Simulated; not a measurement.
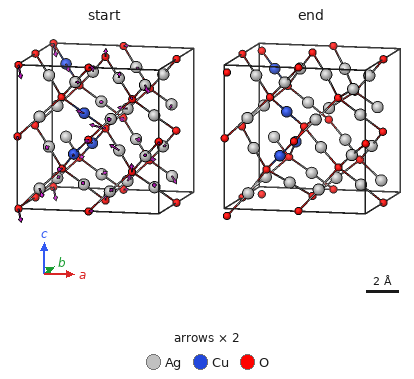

The structure of a crystal of Ag₂₈Cu₄O₁₆ (a generated structure) before (left) and after (right) a relaxation, at one scale. The purple arrows give the displacements, 2 times their true length.

Style: ball-and-stick. Shown: the cell of the calculation (origin shifted), slightly off an axis.

Method: DFT, PBEsol, PAW, plane waves. (plane-wave cutoff 420 eV; k-point mesh 1 × 1 × 1; mesh shifted by (0.25, 0.25, 0.25); no spin polarisation; cell relaxed at fixed shape; force threshold 0.03 eV/Å; at most 80 steps)

Question: What changed between the two?

Answer: The energy falls by 51.5 meV per atom in 12 geometry steps. The largest force component goes from 2.1 to 0.029 eV/Å. The pressure goes from 0.54 to −0.01 GPa. The atom that moves furthest relative to the cell is an O atom (0.56 Å roughly along [−3 0 1]). By element the largest moves are O 0.56 Å, Ag 0.46 Å, Cu 0.32 Å. The drawn cell changes as follows: a = b = c 9.298 → 9.282 Å (−0.2 %); the volume changes by −0.5 %. Among the contacts that change: Cu–O 2.047 → 1.800 Å, Cu–O 2.024 → 1.792 Å, Cu–O 2.001 → 1.786 Å, Cu–O 1.975 → 1.791 Å. Bond angles that change, for instance: Cu–O–Cu 110.6° → 124.7°, Ag–O–Ag 109.2° → 96.8°, Ag–O–Ag 108.9° → 119.8°. The space group stays P1 (No. 1).

The run behind this (48 atoms in its input) took 30 s on one NVIDIA H100 GPU, with 2 threads of AMD EPYC 7R13. Launch command: `dft run in.yaml --threads 2 --pin off --max-ram 20900MiB --runs-dir r --events-out ev --progress --plain --backend cuda --devices 0, --max-vram 18GiB`. The host was shared with other jobs. The program was a development build.
